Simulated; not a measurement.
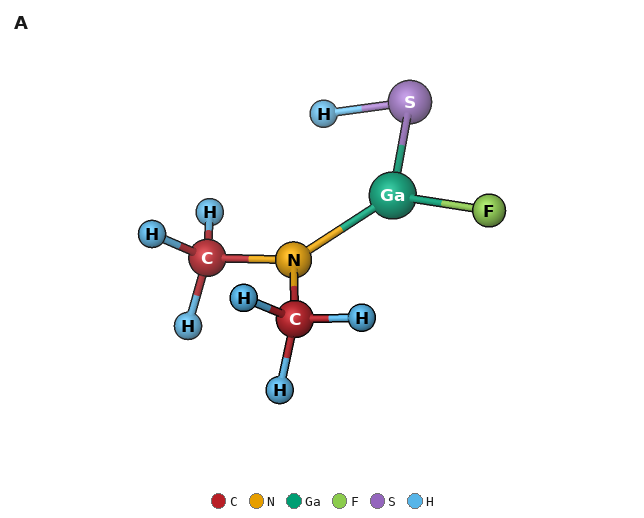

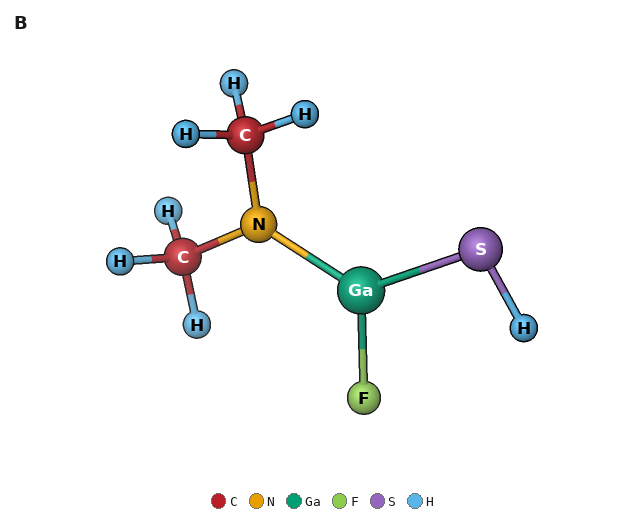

2 stationary structures of one formula. Geometries: PBE0-D4/def2-TZVP. Electronic energies: r2SCAN-D4/def2-TZVPP, without zero-point energy.

### Which structure is the most stable?

B is lowest; A lies 0.031 eV above it (a minimum).

Give E(B) − E(A) in eV at these levels too: PBE0-D4/def2-TZVPP; CCSD(T)/CBS (MP2 limit from def2-TZVPP and def2-QZVPP plus CCSD(T) − MP2); B3LYP-D4/def2-TZVPP; ωB97X-V/def2-TZVPP; PBE0-D4/def2-TZVP; B2PLYP (frozen core)/def2-TZVPP; PBE-D4/def2-TZVPP; r2SCAN-D4/def2-TZVPP.

| level | E(B) − E(A) (eV) |
| --- | --- |
| PBE0-D4/def2-TZVPP | −0.027 |
| CCSD(T)/CBS (MP2 limit from def2-TZVPP and def2-QZVPP plus CCSD(T) − MP2) | −0.022 |
| B3LYP-D4/def2-TZVPP | −0.026 |
| ωB97X-V/def2-TZVPP | −0.029 |
| PBE0-D4/def2-TZVP | −0.029 |
| B2PLYP (frozen core)/def2-TZVPP | −0.028 |
| PBE-D4/def2-TZVPP | −0.027 |
| r2SCAN-D4/def2-TZVPP | −0.031 |

Cost: 14 of the runs behind this (inputs of 13 atoms) took 2.9 s to 2.6 min of wall time each (median 6.8 s), on one NVIDIA H100 GPU, with 2 to 3 threads of AMD EPYC 7R13 (where recorded). Some hosts and some GPUs were shared, and the program was a development build.
